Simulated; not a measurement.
# 1T-CrSeTe monolayer: electron bands by spin

1T-CrSeTe monolayer; a = 3.499 Å in the plane. A PBE calculation by the program (a plane-wave cutoff of 420 eV and 18 × 18 × 1 k-points). The cell of 3 atoms carries a moment of 2.45 μB. Zero is the Fermi level, the same for both spins.

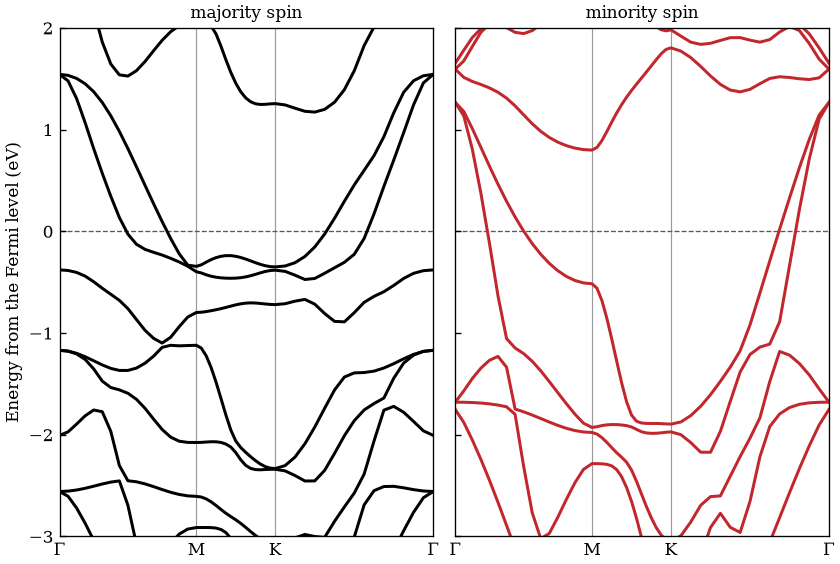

Two majority bands cross the Fermi level. Two minority bands cross the Fermi level. The bands are those of this one magnetic state; whether another order of the moments lies lower isn't tested here. Spin–orbit coupling is left out.

Run time: 33 s on 2 threads of Intel Xeon Platinum 8488C (Sapphire Rapids), shared host (SCF, bands and DOS, PBE-D3(BJ), spin-polarised, CrTeSe, 3 atoms, k-mesh 18×18×1, cutoff 420 eV).
